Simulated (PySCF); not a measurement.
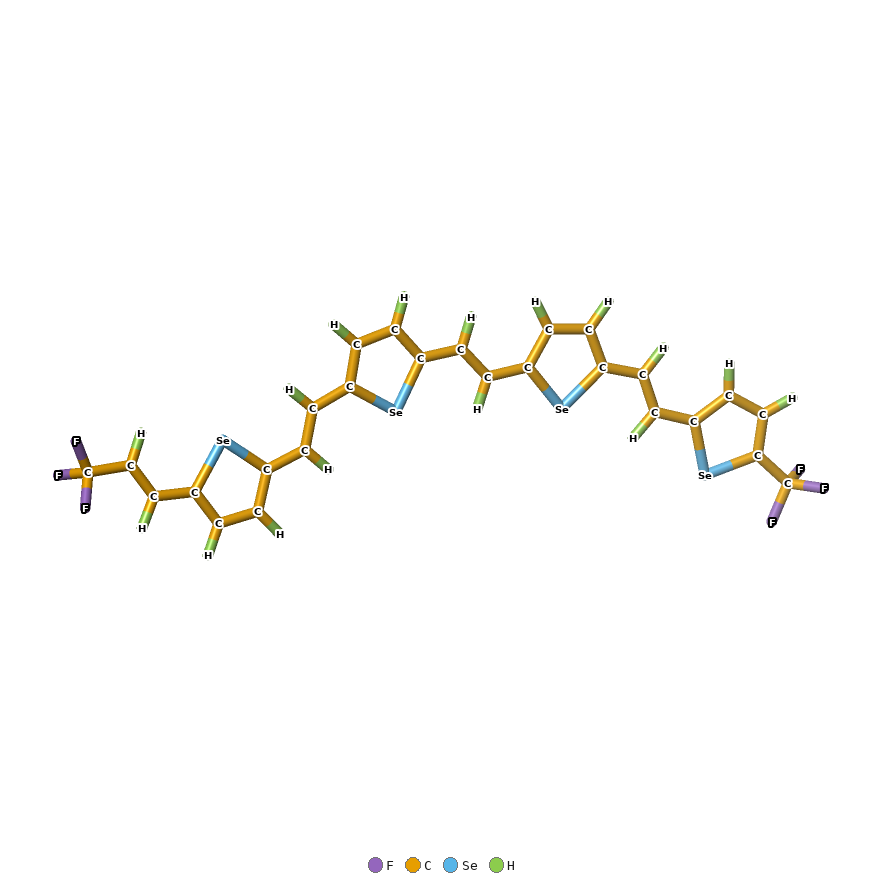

The geometry was computed by an optimisation with GFN2-xTB. No frequency run is at hand to confirm it as a minimum. Level of theory: B3LYP/def2-SVP, gas phase (PySCF 2.14.0). Excitations: vertical, linear response.

### Estimate the dipole moment.

3.39 D.

### What is the HOMO energy (Kohn–Sham orbital)?

−5.15 eV.

### Give the HOMO–LUMO gap at this level.

2.10 eV.

### What is the mean static polarisability?

781.4 bohr³.

The geometry is semi-empirical. Around Se such bond lengths and angles can be off by a tenth of an ångström or more and by several degrees, and values that hang on the shape move with them.

The TDDFT B3LYP/def2-SVP run behind this (52 atoms in its input) needed 2.7 min of wall time on 4 threads of Intel Xeon Platinum 8581C, with a peak memory of 3.6 GiB. The host was shared with other jobs.
